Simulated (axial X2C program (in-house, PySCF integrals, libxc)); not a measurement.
CsK: relativistic diatomic calculation

System: CsK, single determinant with Ω = 2 (not the lowest found). The distance is the PBE0 minimum at charge 0.
Method: expectation values, HF and Kohn-Sham, two-component X2C with atomic mean-field Coulomb and Gaunt terms, Cs dyall-cv3z, K dyall-cv3z (cores contracted) (axial X2C program (in-house, PySCF integrals, libxc)).

**Output**
```
two-component X2C + atomic mean field  PBE0
basis functions 240  fitting functions 1079  grid points 5811
iter        total energy     max residual
   1      -8384.439353599     3.37e-01
   2      -8384.549457628     1.64e-03
   3      -8384.549555043     2.39e-03
   4      -8384.549634714     2.91e-04
   5      -8384.549636319     1.42e-04
   6      -8384.549636534     4.30e-05
   7      -8384.549636575     5.19e-06
   8      -8384.549636583     2.57e-06
   9      -8384.549636584     1.14e-06
converged
one-electron -11713.85192076  Coulomb 3435.22360718  exact exchange -56.03758360  xc functional -171.43459950  nuclear repulsion 126.60031717  atomic mean-field constant -5.04945707
```

**Expectation values by level of theory**

| quantity | PBE0 | HF | LDA | BP86 | B3LYP |
| --- | --- | --- | --- | --- | --- |
| effective field for an electron dipole moment (GV/cm) | 2.22 | 2.39 | 1.86 | 2.00 | 2.12 |
| field gradient at the first nucleus (a.u.) | 0.182 | 0.149 | 0.151 | 0.142 | 0.197 |
| field gradient at the second nucleus (a.u.) | 0.108 | 0.100 | 0.118 | 0.110 | 0.120 |
| A∥/gI, first nucleus (MHz) | 346 | 277 | 414 | 381 | 390 |
| A∥/gI, second nucleus (MHz) | 126 | 112 | 151 | 138 | 147 |

Each column comes from one determinant with 2 or more unpaired spinors, which can mix states, in a basis with contracted cores. The spread over the levels shows only part of the uncertainty.

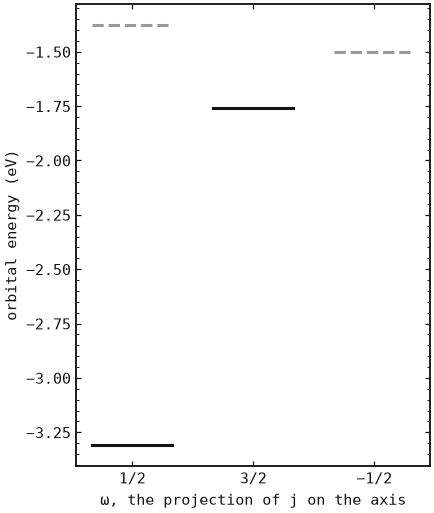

Figure 1. Orbital energies (PBE0) near the frontier at 4.37 Å, filled (solid) and empty (dashed). The highest filled spinor (3/2; 50 % K p, 28 % Cs p) lies at −1.76 eV, the lowest empty one (−1/2; 53 % Cs s, 37 % K s) at −1.50 eV.

**Input file**
```
{"zs": [55, 19], "q": 0, "bas": ["dyall-cv3z", "dyall-cv3z"], "r0": 4.28, "levels": ["PBE0", "HF", "LDA", "BP86", "B3LYP"], "nst": 3}
```

The line is the task of a batch: nuclear charges, charge, bases, the levels to run, a first guess of the distance and further settings. This report covers the levels named above. The log is that of the reference distance.

Launched within a batch (the task file carries these settings):
```bash
python <driver script> task.json out
```

**Summary**

| quantity | value |
| --- | --- |
| outcome | converged |
| hardware | 1 thread of Arm Neoverse N1, 98 GiB of memory available, shared host |
| wall time | 8.5 s |
| peak memory | 0.53 GiB |
